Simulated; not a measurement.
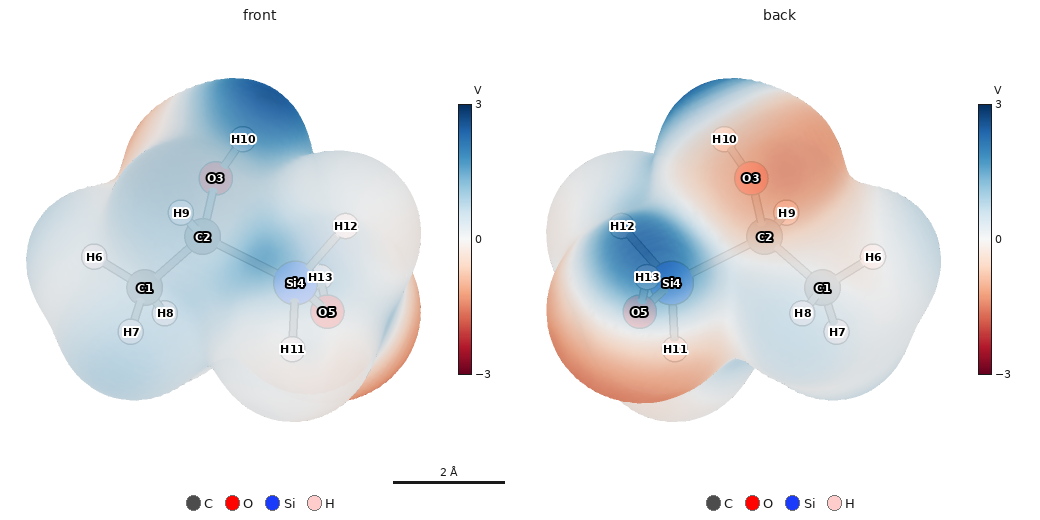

*C2H8O2Si. The electrostatic potential painted on the density surface at 0.002 e/bohr³, seen from the front and from behind; the colour scale runs from red (negative) to blue (positive).*

Geometry: PBE0-D4/def2-TZVP.

Method: RKS PBE0-D4/def2-TZVPP.

Input file:

```
crystal:
  periodic: [false, false, false]
  atoms:
    - {symbol: C, position_ang: [-0.989372, 0.568374, 1.101212]}
    - {symbol: C, position_ang: [0.243315, -0.182011, 0.647961]}
    - {symbol: O, position_ang: [1.327269, 0.767951, 0.605306]}
    - {symbol: Si, position_ang: [0.099538, -0.880692, -1.104401]}
    - {symbol: O, position_ang: [-0.122478, 0.371040, -2.152051]}
    - {symbol: H, position_ang: [-0.814806, 1.038937, 2.072049]}
    - {symbol: H, position_ang: [-1.839127, -0.112128, 1.192453]}
    - {symbol: H, position_ang: [-1.257591, 1.350747, 0.387332]}
    - {symbol: H, position_ang: [0.468120, -0.971901, 1.378559]}
    - {symbol: H, position_ang: [2.153917, 0.282786, 0.534937]}
    - {symbol: H, position_ang: [-1.046978, -1.804901, -1.294380]}
    - {symbol: H, position_ang: [1.376762, -1.603936, -1.385818]}
    - {symbol: H, position_ang: [0.421831, 1.140935, -1.968262]}
basis:
  gaussian: {orbitals: def2-TZVPP}
hamiltonian: {xc: pbe0, dispersion: d4}
output: {orbitals: {seedname: orbitals}}
```

Command:

```sh
dft run in.yaml --threads 4 --pin off --events-out ev --progress --plain --max-ram 10444MiB
```

> Which sites attract a positive test charge, and which a negative one?

A positive charge is drawn to the negative regions and a negative charge to the positive ones. The most negative region (about −1.4 V) lies over O5, the most positive (about +2.4 V) over H10. O5 is a likely acceptor of a hydrogen bond.

Cost: the PBE0-D4/def2-TZVPP single point behind this (13 atoms in its input) took 3.3 s on 4 threads of Arm Neoverse V1. The host was shared, so the time is rough. The program was a development build.
